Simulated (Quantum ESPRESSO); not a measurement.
# Bands of 1T-PtTe₂, 1 layer along high-symmetry lines

1T-PtTe₂, 1 layer, with a = 4.034 Å in the plane. The plot shows bands calculated in Quantum ESPRESSO with the PBE functional. Dots are the computed points. Zero is the top of the valence band.

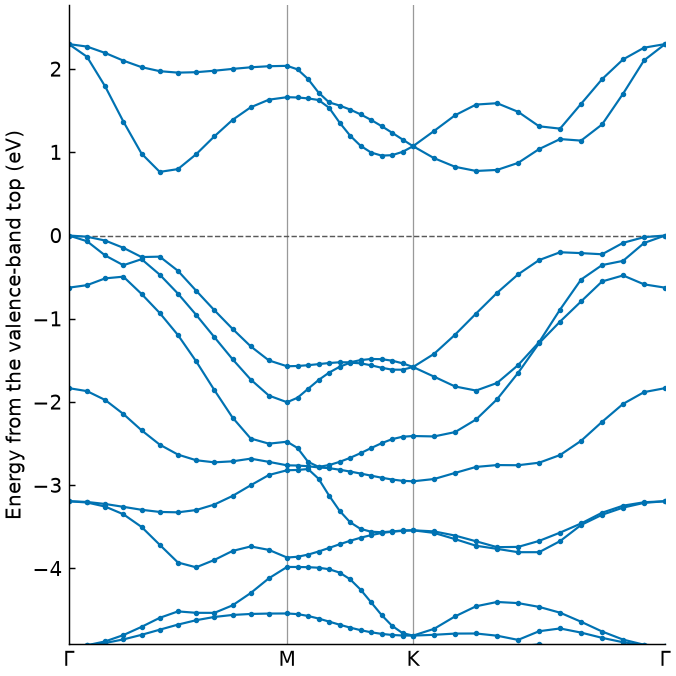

Along this path the valence-band top lies at Γ and the conduction-band bottom between Γ and M (about 42 % of the way from Γ). The gap between them is 0.76 eV and indirect; the smallest vertical gap is 1.02 eV, between Γ and M (about 42 % of the way from Γ). Another minimum, between K and Γ (about 25 % of the way from K), lies only 11 meV higher. Spin–orbit coupling is left out.

```
point  highest filled (eV)  lowest empty (eV)  difference (eV)
    Γ                 0.00               2.30             2.30
    M                −1.57               1.66             3.23
    K                −1.58               1.07             2.65
```

Wall times in the study that this comes from, which may hold more runs than are used here (Quantum ESPRESSO's pw.x, PBE, Te2Pt, 3 atoms, cutoff 40 Ry), all on 4 MPI ranks of Arm Neoverse V2, shared host:

| run | k-mesh | wall time |
| --- | --- | --- |
| SCF | 12×12×1 | 14 s |
| bands at fixed density | – | 16 s |

Each time is that of one step. Some steps read the files of earlier runs, which need not all be listed here.

[This study's Quantum ESPRESSO runs used version 7.5.]
